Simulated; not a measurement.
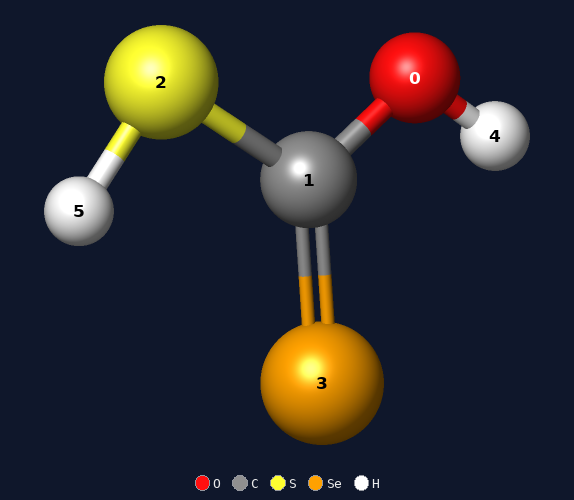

The picture shows the input geometry. Atoms are numbered from 0, in the order of the input.

Input:

```yaml
crystal:
  periodic: [false, false, false]
  atoms:
    - {symbol: O, position_ang: [0.258908, 1.193056, -0.698463]}
    - {symbol: C, position_ang: [-0.015610, 0.033193, -0.115590]}
    - {symbol: S, position_ang: [0.611330, 0.044682, 1.502282]}
    - {symbol: Se, position_ang: [-0.895346, -1.291452, -0.922671]}
    - {symbol: H, position_ang: [-0.104249, 1.151359, -1.596489]}
    - {symbol: H, position_ang: [0.186966, -1.194837, 1.784632]}
basis:
  gaussian: {orbitals: def2-SVP}
hamiltonian: {xc: {name: PBE}, dispersion: d3bj}
md: {timestep: 0.5 fs, n_steps: 50, ensemble: nve, temperature: 500, initial_velocities: maxwell_boltzmann, seed: 845}
```

Command:

```sh
dft run in.yaml --threads 2 --pin off --events-out ev --progress --plain --max-ram 4352MiB
```

What the program printed (its end):

```
mean field -79269.68809368 eV, -2913.1073065184 hartree, gradient 9.9e-6 eV, S^2 0.000000; 1 other end points of the search recorded, 0 dependent functions left out
the calculation of the forces begins
reference -79269.68811806 eV, -2913.1073074145 hartree; 33, 33 occupied and 55, 55 virtual orbitals, 968 factors
md step    50: t =    25.00 fs  T =   273.9 K  F+E_penalty+E_count = -79269.84275221 eV  E_kin = 0.141620 eV  conserved = -79269.70113210 eV  (28 SCF iters)
Total energy: -79269.84277660 eV, -2913.1129910107 hartree
Atom 0 at     0.257021     1.201055    -0.749278 Å, force    -0.579942    -0.060760    -0.938625 eV/Å
Atom 1 at     0.053004     0.042691    -0.123721 Å, force    -0.847374    -0.409824    -0.246890 eV/Å
Atom 2 at     0.599694     0.046277     1.554208 Å, force     0.330952     0.450038    -0.351685 eV/Å
Atom 3 at    -0.904506    -1.292736    -0.928747 Å, force     0.452728     0.234810     0.205324 eV/Å
Atom 4 at    -0.256128     1.059983    -1.624103 Å, force     0.743041     0.301345     1.035264 eV/Å
Atom 5 at     0.638903    -1.293694     1.540191 Å, force    -0.099406    -0.515609     0.296613 eV/Å
Dipole moment:     0.120850     0.121623     0.083652 e Å
```

The calculation finished and met its thresholds.

Run time: the run behind this (6 atoms in its input) took 51 s on 2 threads of Arm Neoverse V2. The host was shared with other jobs. The program was a development build.
